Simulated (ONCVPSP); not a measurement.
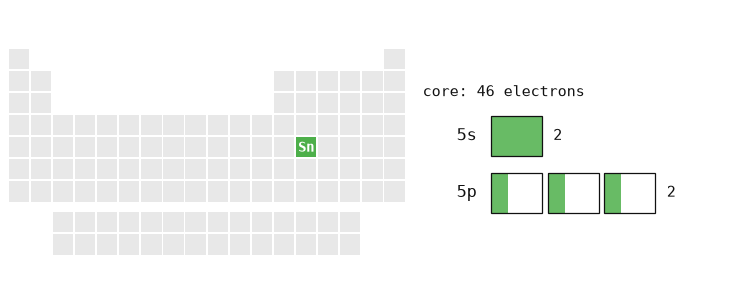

Figure 1. Left, the place of tin in the periodic table; right, the valence shells of the reference configuration: a box for each of the 2l + 1 orbitals, shaded by the share of the shell that is filled, with the electron count at the right.

**Sn: pseudopotential generation**

Tin (Sn, Z = 50), core [Kr] 4d10, reference valence 5s2 5p2, valence charge 4. Level asked for: ONCV potential, PBEsol, fully relativistic, made with ONCVPSP 4.0.1.

**Input**
```
# ATOM AND REFERENCE CONFIGURATION
# atsym  z   nc   nv     iexc    psfile
  Sn 50.00    9    2  -116133      upf
#
#   n    l    f
    1    0    2.00
    2    0    2.00
    2    1    6.00
    3    0    2.00
    3    1    6.00
    3    2   10.00
    4    0    2.00
    4    1    6.00
    4    2   10.00
    5    0    2.00
    5    1    2.00
#
# PSEUDOPOTENTIAL AND OPTIMIZATION
# lmax
    2
#
#   l,   rc,      ep,       ncon, nbas, qcut
    0    2.00    0.00    3    7    3.80
    1    2.65    0.00    4    7    3.00
    2    2.85    0.05    4    9    3.70
#
# LOCAL POTENTIAL
# lloc, lpopt,  rc(5),   dvloc0
    4    5    1.80    4.00
#
# VANDERBILT-KLEINMAN-BYLANDER PROJECTORs
# l, nproj, debl
    0    2    2.60
    1    2    1.70
    2    2    0.70
#
# MODEL CORE CHARGE
# icmod, fcfact, rcfact
    3    4.25    1.55
#
# LOG DERIVATIVE ANALYSIS
# epsh1, epsh2, depsh
   -2.00    5.00    0.02
#
# OUTPUT GRID
# rlmax, drl
    6.00    0.01
#
# TEST CONFIGURATIONS
# ncnf
    4
# nvcnf
#   n    l    f
    2
    5    0    2.00
    5    1    1.00
#
    2
    5    0    2.00
    5    1    0.00
#
    2
    5    0    1.00
    5    1    0.00
#
    2
    5    0    2.00
    5    1    1.50
#
```

Hardware: 1 CPU thread, shared host.

Run as:
```bash
oncvpspr.x < Sn.dat > Sn.out
```

**The program's output (extracts)**
```
ONCVPSP  (Optimized Norm-Conservinng Vanderbilt PSeudopotential)
relativistic version 4.0.1

#   n    l    f        energy (Ha)
    1    0    2.00    -1.0649917D+03
    2    0    2.00    -1.6073665D+02
    2    1    6.00    -1.4169233D+02    -1.5016127D+02
    3    0    2.00    -3.1010038D+01
    3    1    6.00    -2.5167771D+01    -2.6714130D+01
    3    2   10.00    -1.7249949D+01    -1.7569271D+01
    4    0    2.00    -4.9111318D+00
    4    1    6.00    -3.2031280D+00    -3.4822985D+00
    4    2   10.00    -9.3177838D-01    -9.7012383D-01
    5    0    2.00    -3.8907793D-01
    5    1    2.00    -1.3113756D-01    -1.4778296D-01

Reference configufation results
  iterations    24
  all-electron total energy (Ha)   -6.17625033D+03

Begin loop to  construct optimized pseudo wave functions
and semi-local pseudopoentials for all angular momenta

   Wellstate for l =  0  n =  7 kap= -1
     eigenvalue =   2.2109
     asymptotic potential =   2.7109
     half-point radius =  3.8888

Calculating optimized projector #   1

 for l=   0

    Fraction of norm inside rc  0.357015
    Optimizing pswf for qcut=   3.80 a_B^-1,  ecut=   7.22 Ha
    Residual kinetic energy error=  2.06D-04 Ha
 ERROR pspot:  first pseudo wave function has node,          program will stop
 ERROR pspot: try changing psp parameters for this l
```

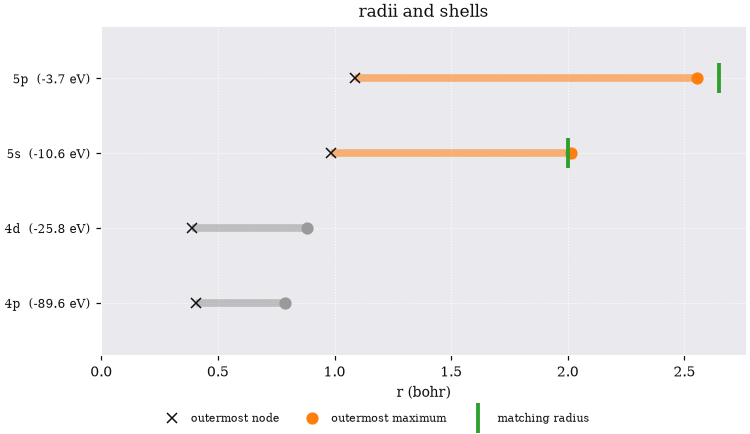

Figure 2. Outer shells of the all-electron reference atom: each bar runs from the outermost node (or the nucleus) to the outermost maximum of u(r); the tick is the radius chosen for the pseudo-wave. Shells without a tick have no pseudo-wave of their own. Levels, nodes and maxima are from ld1.x, scalar-relativistic.

- Radii against the shells: 5s: 2.00 bohr, between node and maximum; 5p: 2.65 bohr, outside the maximum.

**What the run reported**

- outcome: ended with an error

**Diagnosis**

The generator stopped with the message “ERROR pspot: first pseudo wave function has node, program will stop”. In words: the optimised pseudo-wave of the first projector has a node, so the radial equation cannot be inverted for a potential. It was at work on the s channel when it stopped.

Timing: the ONCVPSP run behind this lasted 0.24 s of wall time on one thread (processor not recorded).
